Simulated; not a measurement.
# GaP (zincblende (110) film, 7 layers): the gap up the ladder of methods

Which level of theory is worth its cost for the gap of GaP (zincblende (110) film, 7 layers)?

Method: density functionals, hybrids and G0W0, plane waves, PAW.

### Step 1. The starting structure

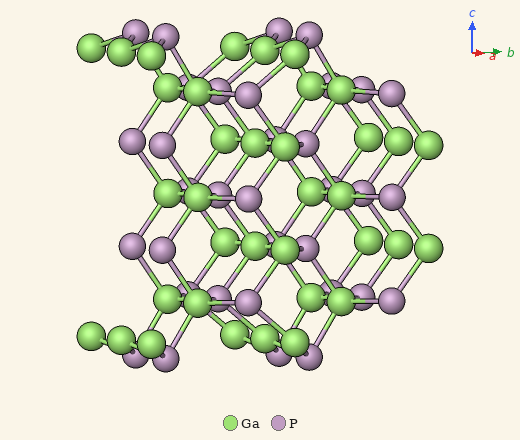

The starting structure, seen from the side, with the c axis up (gallium green, phosphorus pink). 2×2×1 cells are drawn. Some periodic images of atoms are drawn too.

The cell holds 14 atoms: 7 Ga and 7 P. Cell: a = 3.854 Å, b = 5.450 Å, c = 46.700 Å, α = 90.0°, β = 90.0°, γ = 90.0°. It derives from GaP. Vacuum lies along c.

As a file:

```cif
data_structure
_symmetry_space_group_name_H-M 'P 1'
_symmetry_Int_Tables_number 1
_cell_length_a 3.8541
_cell_length_b 5.4505
_cell_length_c 46.7000
_cell_angle_alpha 90.000
_cell_angle_beta 90.000
_cell_angle_gamma 90.000
_cell_volume 981.01
loop_
_atom_site_label
_atom_site_type_symbol
_atom_site_fract_x
_atom_site_fract_y
_atom_site_fract_z
_atom_site_occupancy
Ga1 Ga 0.00000 0.05741 0.38751 1
P2 P 0.50000 0.26172 0.37437 1
Ga3 Ga 0.50000 0.48511 0.41744 1
P4 P 0.00000 0.73198 0.41904 1
Ga5 Ga 0.00000 0.98928 0.45975 1
P6 P 0.50000 0.23848 0.45910 1
Ga7 Ga 0.50000 0.48702 0.50000 1
P8 P 0.00000 0.73502 0.50000 1
Ga9 Ga 0.00000 0.98928 0.54025 1
P10 P 0.50000 0.23848 0.54090 1
Ga11 Ga 0.50000 0.48511 0.58256 1
P12 P 0.00000 0.73198 0.58096 1
Ga13 Ga 0.00000 0.05741 0.61249 1
P14 P 0.50000 0.26172 0.62563 1
```

The structure was relaxed with LDA (ions only). The runs that relaxed it are not among those shown. The default PAW set here is soft_2. Its files were made with PBE. The Coulomb interaction is cut off across the vacuum.

### Step 2. LDA on the 6×4×1 mesh

Levels along a band path, at the cheap level, show where the edges lie and whether the meshes to come will hold them.

This step: DFT, LDA, plane waves, PAW.

The input, input.yaml:

```yaml
crystal:
  lattice:
    - [3.8540855109, 0.0, 0.0]
    - [0.0, 5.4505, 0.0]
    - [0.0, 0.0, 46.7]
  atoms:
    - { symbol: Ga, position: [0.0, 0.0574055427, 0.387513044] }
    - { symbol: P, position: [0.5, 0.2617160879, 0.3743687915] }
    - { symbol: Ga, position: [0.5, 0.4851142704, 0.4174426372] }
    - { symbol: P, position: [0.0, 0.7319838638, 0.4190356087] }
    - { symbol: Ga, position: [0.0, -0.0107155935, 0.4597507363] }
    - { symbol: P, position: [0.5, 0.2384799374, 0.4591019747] }
    - { symbol: Ga, position: [0.5, 0.487015628, 0.5] }
    - { symbol: P, position: [0.0, 0.7350161543, 0.5] }
    - { symbol: Ga, position: [0.0, -0.0107155935, 0.5402492637] }
    - { symbol: P, position: [0.5, 0.2384799374, 0.5408980253] }
    - { symbol: Ga, position: [0.5, 0.4851142704, 0.5825573628] }
    - { symbol: P, position: [0.0, 0.7319838638, 0.5809643913] }
    - { symbol: Ga, position: [0.0, 0.0574055427, 0.612486956] }
    - { symbol: P, position: [0.5, 0.2617160879, 0.6256312085] }
  periodic: [true, true, false]
kpoints:
  mp_grid: { grid: [6, 4, 1] }
  band_path:
    path: [[0, 0, 0], [0.5, 0, 0], [0.5, 0.5, 0], [0, 0.5, 0], [0, 0, 0]]
    npoints: 6
hamiltonian:
  xc: lda
scf:
  occupations: { method: fermi_dirac, width: 0.02 }
  n_extra_bands: 8
output:
  eigenvalues: true
  write_density: true
  write_potential: true
  elf: true
  volumetric_format: npy
```

Launch:

```sh
$ dft run input.yaml --threads 3 --pin off --max-ram 64512MiB --backend cuda --events-out ev --progress --plain --runs-dir out --devices 1 --max-vram 24GiB  # rebuilt from the run's record
```

Numbers of over 12 decimals in the logs are rounded to 6 here.

The log of the run:

```text
scf.n_extra_bands = 8 over 63 filled bands (N_el = 126.0): the run solves 71 bands
GPUs: using 1 of 1 available (devices: 1).
Engine: dft, x86_64-unknown-linux-gnu
Pseudopotentials: kind: paw
Pseudopotential: Ga, paw, valence charge 13, recommended cutoff 420 eV (normal), Ga.paw
Pseudopotential: P, paw, valence charge 5, recommended cutoff 420 eV (normal), P.paw
Functional definition: SPW92
  exchange = slater_x
  correlation = pw_c
device memory: the entry about to start is reckoned to put 7.8 GiB on a device that reports 70.6 GiB free (of which the cap on the GPU budget leaves the run 24.0 GiB)
GPU FFT provider: cuFFT
GPU libraries: cuBLAS 13.8.2, cuFFT 12.4.0, cuSOLVER 12.3.4
Crystal: 14 atoms, lattice volume = 981.013 Å³
Basis set: ecut = 420 eV, 19215 PW (Γ)
Bands: 71, of which v1, the nominal top of the filled ones, is band 63 counted from 1 (62 counted from 0)
Symmetry: 4 space group operations
Space group: Pmm2 (ITA 25), of the structure as read, at distance tolerance 9.9e-5 Å
k-points: 12 of 24 (time reversal used)
Non-local potential: Ga, projectors of the file, l = 0: 2, l = 1: 2, l = 2: 3, l = 3: 1
Non-local potential: P, projectors of the file, l = 0: 2, l = 1: 2, l = 2: 2
PAW form: soft (Blöchl's): semilocal exchange-correlation on the pseudo side does not see the compensation charge
PAW frozen core: Ga, regenerated for the run's functional, and the local potential with it (the file was generated under x = pbe(κ = 0.804, μ = 0.219515), c = pbe(β = 0.066725))
PAW frozen core: P, regenerated for the run's functional, and the local potential with it (the file was generated under x = pbe(κ = 0.804, μ = 0.219515), c = pbe(β = 0.066725))
PAW one-centre angular grid: Ga, 590 points (default); XC on 64 Gauss nodes
PAW one-centre angular grid: P, 110 points (default); XC on 64 Gauss nodes
Initial density: superposition of atomic densities (neutral atoms: chi_scale 0, normalization atom), corrected by the library's trained network
Initial wavefunctions: pseudopotential atomic-orbital guess
GPU buffer pool allocated for 345600 grid points (all kernels)
GPU transforms: local potential and band sums: pruned to the plane-wave sphere, on 25×40×320
Functional: x = slater, c = lda
SCF iter   1: F=—  HF=-31033.737979 eV  |F-HF|=—  |Δ(HF+E_count)|=         —  Δρ=3.42e-3  dr2=1.23e-1  ethr=1.77e-3  ⟨swp⟩=10.8  Hψ=5036  notcnv=0  defer=1
preconditioner: auto → Resta (q_TF=auto, 1.938 Å⁻¹)  ε∞=2.0  [insulator: Δε(μ)=0.753 eV  Ē_g=12.992 eV  σ=0.020 eV  W_gap=1.00  n_scr=104 (ndim 8)  ℏωp=13.3 eV  f_vac=0.686  D(μ)=0.00/eV (n_scr^D=0)  ε∞_Penn≈2.0  vacuum switching on, ρ_ref=1.2e-2 e/Å³]
SCF iter   2: F=—  HF=-31033.706191 eV  |F-HF|=—  |Δ(HF+E_count)|=   3.18e-2  Δρ=1.58e-3  dr2=5.45e-2  ethr=9.77e-5  ⟨swp⟩=4.5  Hψ=1935  notcnv=0  defer=22
SCF iter   3: F=—  HF=-31033.704838 eV  |F-HF|=—  |Δ(HF+E_count)|=   1.35e-3  Δρ=8.85e-4  dr2=4.53e-2  ethr=4.33e-5  ⟨swp⟩=4.6  Hψ=1243  notcnv=0  defer=22
SCF iter   4: F=—  HF=-31033.699539 eV  |F-HF|=—  |Δ(HF+E_count)|=   5.30e-3  Δρ=3.00e-4  dr2=5.87e-4  ethr=3.59e-5  ⟨swp⟩=3.5  Hψ=1203  notcnv=0  defer=23
SCF iter   5: F=—  HF=-31033.699178 eV  |F-HF|=—  |Δ(HF+E_count)|=   3.61e-4  Δρ=6.98e-5  dr2=9.07e-5  ethr=4.66e-7  ⟨swp⟩=3.5  Hψ=2216  notcnv=0  defer=23
SCF iter   6: F=—  HF=-31033.699370 eV  |F-HF|=—  |Δ(HF+E_count)|=   1.92e-4  Δρ=2.50e-5  dr2=9.82e-6  ethr=7.20e-8  ⟨swp⟩=2.7  Hψ=1821  notcnv=0  defer=23
SCF iter   7: F=—  HF=-31033.699369 eV  |F-HF|=—  |Δ(HF+E_count)|=   5.98e-7  Δρ=7.76e-6  dr2=1.52e-6  ethr=7.79e-9  ⟨swp⟩=3.0  Hψ=1878  notcnv=0  defer=23
SCF iter   8: F=—  HF=-31033.699369 eV  |F-HF|=—  |Δ(HF+E_count)|=   1.46e-7  Δρ=2.74e-6  dr2=1.13e-7  ethr=1.21e-9  ⟨swp⟩=2.7  Hψ=1577  notcnv=0  defer=23
SCF iter   9: F=-31033.699369 eV  HF=-31033.699369 eV  |F-HF|=1.61e-8  |Δ(HF+E_count)|=   3.21e-9  Δρ=1.31e-6  dr2=2.10e-8  ethr=7.94e-11  ⟨swp⟩=12.8  Hψ=2999  notcnv=0
SCF 1 converged in 9 iterations: F = -31033.699369 eV  dr2 = 2.10e-8
[...]
device memory: the entry about to start is reckoned to put 5.3 GiB on a device that reports 73.4 GiB free (of which the cap on the GPU budget leaves the run 23.9 GiB)
NSCF: frozen V_eff on 25 k-points
WARN: The output density's exchange-correlation potential varies sharply where the density is thin. Do not read a vacuum level from v_tot or v_xc, or from such a field of the output density. On a cell that repeats whose density bears no net charge and no dipole along the vacuum's axis use v_es (v_loc + v_h of the components); under efield.dipole_correction with no amplitude use v_es + v_field, which holds any externa [...]
SCF converged after 9 iterations
Free energy (F): -31033.699369 eV
Harris-Foulkes:  -31033.699369 eV  (|F-HF|=1.61e-8)
Internal energy: -31033.699369 eV  (E = F + TS)
E sigma→0 (E₀):  -31033.699369 eV
Fermi energy:    -5.116965 eV
--- Per-component energies (eV) ---
  E_band       = -1997.459582
  E_kinetic    = 1304.322274
  E_local      = -520474.747637  (includes V_loc(G=0)·N_el)
  E_nonlocal   = 3232.550838
  E_hartree    = 258862.915776
  E_xc         = -909.018332
  E_vxc        = -835.024927  (∫ρ·V_xc dr)
  E_paw        = -17167.460124  (= ΣΔE_a)
  E_vpaw       = -2950.425029  (= ΣTr[D̂ρ^β])
  E_aug_tail   = -0.000812  (compensation charges beyond the density's cutoff)
  E_ewald      = 244104.817829
  E_core_change = 12.920820  (= ΣΔE_core)
  E_smearing   = -0.000000  (= −TS)
  E_closure    = 0.000000  (closes the sum)
  Σ components = -31033.699369   (vs F -31033.699369, Δ=0.00e0)
--- Band table (eV; the first three rows and the last of 12) ---
[... rows of the band table ...]
```

Elapsed: 10 s, on 1 × NVIDIA H100 80GB HBM3 (shared by 3 runs) with 3 threads of AMD EPYC 7R13 (Zen 3), shared host; peak memory 1.4 GiB.

In the SCF lines HF is the Harris–Foulkes energy and dr2 the Hartree energy of the density residual, in eV; the loop may stop once dr2 is under the threshold and the program's other checks hold. Hψ counts applications of the Hamiltonian.

This step gave:

```
filled bands                    : 63
gap                             : 0.8562 eV
valence top at                  : Γ
conduction bottom at            : X
least direct gap                : 1.520 eV
cell height                     : 46.7 Å
thickness between outer atoms   : 11.73 Å
ionisation potential (top face) : 5.545 eV
electron affinity (top face)    : 4.689 eV
```

The gap is indirect, with the least direct gap 0.66 eV higher.

### Step 3. LDA+SOC on the 6×4×1 mesh

Spin-orbit coupling can split or shift the edges; a non-collinear run measures by how much.

This step: DFT, LDA with spin-orbit coupling, plane waves, PAW.

input.yaml: that of step 2 with these lines changed.

```diff
@@ -24,4 +24,4 @@
   band_path:
-    path: [[0, 0, 0], [0.5, 0, 0], [0.5, 0.5, 0], [0, 0.5, 0], [0, 0, 0]]
-    npoints: 6
+    path: [[0.0, 0.0, 0.0], [0.5, 0.0, 0.0], [0.5, 0.5, 0.0], [0.0, 0.5, 0.0]]
+    npoints: 1
 hamiltonian:
@@ -30,8 +30,7 @@
   occupations: { method: fermi_dirac, width: 0.02 }
-  n_extra_bands: 8
+  n_extra_bands: 16
+magnetization:
+  noncollinear: true
+  spin_orbit: true
 output:
   eigenvalues: true
-  write_density: true
-  write_potential: true
-  elf: true
-  volumetric_format: npy
```

The log of the run:

```text
[...]
GPUs: using 1 of 1 available (devices: 1).
[...]
non-collinear run that drives no moment, with spin-orbit: no starting moment large enough to seed its density (crystal.atoms[].spin), no starting occupations that ask for one, no magnetisation constraint and no magnetic field, so the semilocal B_xc is pinned to zero
[...]
GPU FFT provider: cuFFT
GPU libraries: cuBLAS 13.8.2, cuFFT 12.4.0, cuSOLVER 12.3.4
Crystal: 14 atoms, lattice volume = 981.013 Å³
Basis set: ecut = 420 eV, 19215 PW (Γ)
Bands: 142, of which v1, the nominal top of the filled ones, is band 126 counted from 1 (125 counted from 0)
Symmetry: 4 space group operations + 4 with time reversal
[...]
k-points: 12 of 24 (time reversal used)
Projection manifold: j_resolved (fully-relativistic pseudo-atomic orbitals)
[...]
GPU buffer pool allocated for 345600 grid points (all kernels)
[...]
site 3: m = (+0.0000, +0.0000, +0.0000) μB, |m| = 0.0000 μB  (R = 0.95 Å)
  site 4: m = (+0.0000, +0.0000, +0.0000) μB, |m| = 0.0000 μB  (R = 0.96 Å)
  site 5: m = (+0.0000, +0.0000, +0.0000) μB, |m| = 0.0000 μB  (R = 0.97 Å)
  site 6: m = (+0.0000, +0.0000, +0.0000) μB, |m| = 0.0000 μB  (R = 0.97 Å)
  site 7: m = (+0.0000, +0.0000, +0.0000) μB, |m| = 0.0000 μB  (R = 0.96 Å)
  site 8: m = (+0.0000, +0.0000, +0.0000) μB, |m| = 0.0000 μB  (R = 0.96 Å)
  site 9: m = (+0.0000, +0.0000, +0.0000) μB, |m| = 0.0000 μB  (R = 0.97 Å)
  site 10: m = (+0.0000, +0.0000, +0.0000) μB, |m| = 0.0000 μB  (R = 0.97 Å)
  site 11: m = (+0.0000, +0.0000, +0.0000) μB, |m| = 0.0000 μB  (R = 0.95 Å)
  site 12: m = (+0.0000, +0.0000, +0.0000) μB, |m| = 0.0000 μB  (R = 0.95 Å)
  site 13: m = (+0.0000, +0.0000, +0.0000) μB, |m| = 0.0000 μB  (R = 0.95 Å)
Free energy (F): -31034.236993 eV
[...]
Internal energy: -31034.236993 eV  (E = F + TS)
E sigma→0 (E₀):  -31034.236993 eV
Fermi energy:    -5.115044 eV
[...]
--- Band table (eV; the first three rows and the last of 12) ---
[... rows of the band table ...]
[key lines of the parts left out:]
SCF converged after 11 iterations
Magnetization: |M| = 0.0000 μB,  M = (+0.0000, +0.0000, +0.0000) μB
```

Wall time 9.6 s (1 × NVIDIA H100 80GB HBM3 (shared by 3 runs) with 3 threads); peak memory 1.6 GiB; 14 s of CPU time.

This step gave:

```
gap                             : 0.8521 eV
valence top at                  : Γ
conduction bottom at            : X
least direct gap                : 1.521 eV
cell height                     : 46.7 Å
thickness between outer atoms   : 11.73 Å
ionisation potential (top face) : 5.541 eV
electron affinity (top face)    : 4.689 eV
```

The gap is that of LDA.

### Step 4. HSE06 on the 6×4×1 mesh

The screened hybrid is the usual rung above semilocal functionals: a quarter of exact exchange, cut off beyond a few ångström.

This step: DFT, HSE06, plane waves, PAW.

input.yaml: that of step 3 with these lines changed.

```diff
@@ -27,9 +27,6 @@
 hamiltonian:
-  xc: lda
+  xc: hse06
 scf:
-  occupations: { method: fermi_dirac, width: 0.02 }
-  n_extra_bands: 16
-magnetization:
-  noncollinear: true
-  spin_orbit: true
+  occupations: { method: fixed }
+  n_extra_bands: 8
 output:
```

The log of the run:

```text
[...]
GPUs: using 1 of 1 available (devices: 1).
[...]
davidson cushion auto → on  (no smearing: the cushion is to keep the highest requested band from converging to the state above it; pin scf.eigensolver.cushion to override)
[...]
GPU FFT provider: cuFFT
GPU libraries: cuBLAS 13.8.2, cuFFT 12.4.0, cuSOLVER 12.3.4
Crystal: 14 atoms, lattice volume = 981.013 Å³
Basis set: ecut = 420 eV, 19215 PW (Γ)
[...]
Free energy (F): -31781.944212 eV
Frozen-core exchange: fock
[...]
Internal energy: -31781.944212 eV  (E = F + TS)
E sigma→0 (E₀):  -31781.944212 eV
Fermi energy:    -5.865604 eV
[...]
--- Band table (eV; the first three rows and the last of 12) ---
[... rows of the band table ...]
  the weakly bound empty levels are not read free of the cell's end (exact_exchange)
```

It took 85 s on 1 × NVIDIA H100 80GB HBM3 (shared by 3 runs) with 3 threads; peak memory 2.8 GiB; 2.8 min of CPU time.

This step gave:

```yaml
gap: 1.620 eV
valence_top_at: Γ
conduction_bottom_at: X
least_direct_gap: 2.324 eV
ionisation_potential_top_face: 5.866 eV
electron_affinity_top_face: 4.245 eV
```

The gap stands +0.76 eV against LDA.

### Step 5. G0W0@LDA, 6×4×1 mesh, 1035 empty bands, screening to 60 eV

Now the one-shot GW correction: screening in the RPA, then the self-energy of the levels asked for.

This step: G0W0 on LDA, plane waves, PAW.

input.yaml: that of step 4 with these lines changed.

```diff
@@ -23,11 +23,12 @@
   mp_grid: { grid: [6, 4, 1] }
-  band_path:
-    path: [[0.0, 0.0, 0.0], [0.5, 0.0, 0.0], [0.5, 0.5, 0.0], [0.0, 0.5, 0.0]]
-    npoints: 1
 hamiltonian:
-  xc: hse06
+  xc: lda
 scf:
   occupations: { method: fixed }
-  n_extra_bands: 8
-output:
-  eigenvalues: true
+  convergence: { dr2_threshold: 1.0e-10 }
+gw:
+  n_empty_bands: 1035
+  ecut_chi: 60.0
+  qp_bands: [v2, c2]
+  qp_kpoints: band_edges
+  screening: { model: contour_deformation }
```

The log of the run:

```text
GPUs: using 1 of 1 available (devices: 1).
[...]
GPU FFT provider: cuFFT
GPU libraries: cuBLAS 13.8.2, cuFFT 12.4.0, cuSOLVER 12.3.4
Crystal: 14 atoms, lattice volume = 981.013 Å³
Basis set: ecut = 420 eV, 19215 PW (Γ)
Bands: 77, of which v1, the nominal top of the filled ones, is band 63 counted from 1 (62 counted from 0)
[... 1 set-up line as in the run before ...]
[...]
k-points: 12 of 24 (time reversal used)
[...]
1    65     -3.6998    -8.3856    -3.5342   -12.6194  0.7597    -2.9892    -3.0003  root
[...]
11    62     -6.2924   -15.7518     1.6682   -13.7848  0.7277    -6.5935    -6.5913  root
    11    63     -6.0539   -15.6423     1.6786   -13.6693  0.7241    -6.3505    -6.3483  root
    11    64     -4.1317    -8.2070    -3.4720   -12.3730  0.7618    -3.4270    -3.4376  root
    11    65     -3.4572    -7.9117    -3.5988   -12.1559  0.7471    -2.7993    -2.8119  root
[key lines of the parts left out:]
SCF converged after 12 iterations
Free energy (F): -31033.699369 eV
Fermi energy:    -5.545087 eV
```

Run time: 1.9 min. Hardware: 1 × NVIDIA H100 80GB HBM3 (shared by 3 runs) with 3 threads; peak memory 7.8 GiB.

Numbers from this step:

- bands summed: 1098
- plane waves in the screening matrix: 1045
- G0W0 gap on the mesh: 1.562 eV
- k of the valence top: 0, 0, 0
- k of the conduction bottom: -0.5, 0, 0
- starting gap on the mesh: 0.8562 eV
- least direct G0W0 gap on the computed points: 2.299 eV

The gap on the mesh goes from 0.86 eV to 1.56 eV, a correction of +0.71 eV. Between the two edge states, bare exchange in place of the xc potential would open the gap by 5.33 eV, and correlation takes back 4.63 eV.

### Step 6. The ladder

Times are wall times on 1 × NVIDIA H100 80GB HBM3 (shared by 3 runs) with 3 threads of AMD EPYC 7R13 (Zen 3), shared host, good to a factor of about two. G0W0 rows are gaps on the mesh, lowered by the amount that the mesh misses the start's edges, a rough step that assumes the same correction there, and left as they are where G0W0 moved an edge. Each GW time includes its own self-consistent start, and the row with a band path holds that path's cost.

```csv
level,mesh,"empty bands, cutoff",gap (eV),least direct gap (eV),time
LDA,6×4×1,-,0.86,1.52,10 s
LDA+SOC,6×4×1,-,0.85,1.52,9.6 s
HSE06,6×4×1,-,1.62,2.32,85 s
G0W0@LDA,6×4×1,"1035, 60 eV",1.56,-,1.9 min
```

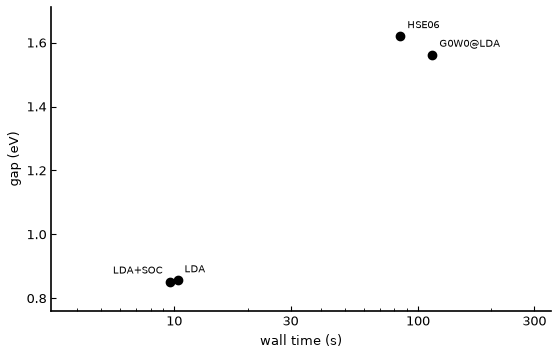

Gap against wall time for each level.

### Step 7. Outcome

| Quantity | Value |
| --- | --- |
| LDA | 0.86 eV |
| LDA+SOC | 0.85 eV |
| HSE06 | 1.62 eV |
| G0W0@LDA | 1.56 eV (1098 bands) |
| how G0W0 is read | gap on the mesh, lowered by the amount that the mesh misses the start's edges, a rough step that assumes the same correction there |
| known limits | not at the basis limit; coarse mesh for a sheet; no spin-orbit coupling |

In words: The lowest rung within 0.25 eV of G0W0@LDA is HSE06 (1.62 eV). Of the functionals, HSE06 lies nearest G0W0@LDA (+0.06 eV). Spin-orbit coupling changes the LDA gap by −0.004 eV; only rows marked SOC hold it. Bands and cutoff are finite, so the gap is not at the basis limit. The miss can reach some tenths of an eV and take either sign; the mesh is an error of its own. In a film the band edges may be surface states, so its gap need not approach the bulk's. At these cutoffs the gaps of films stand short of the band limit, often by tenths of an eV, while the trend with thickness is less touched. The mesh in the plane is coarse for a sheet; gap and any exciton binding can still move on denser ones.

[Paths, hosts, dates, memory and timing lines, banners, echoed tables and standing remarks are left out of the program output.]

[Logs are printed without paths, hosts, clocks, repeated set-up lines and the standing remarks that a program may print on its own settings, such as how far it seeks lower states.]

[Runs of the session that timed out or met a known fault of the program may be left out.]

[Cells called generated may have been cut or substituted from an entry of the Crystallography Open Database or the Materials Project.]

[Hosts, paths, dates, database ids (printed as entryN), source tags and the programs' standing remarks are cut or masked in the printed files.]
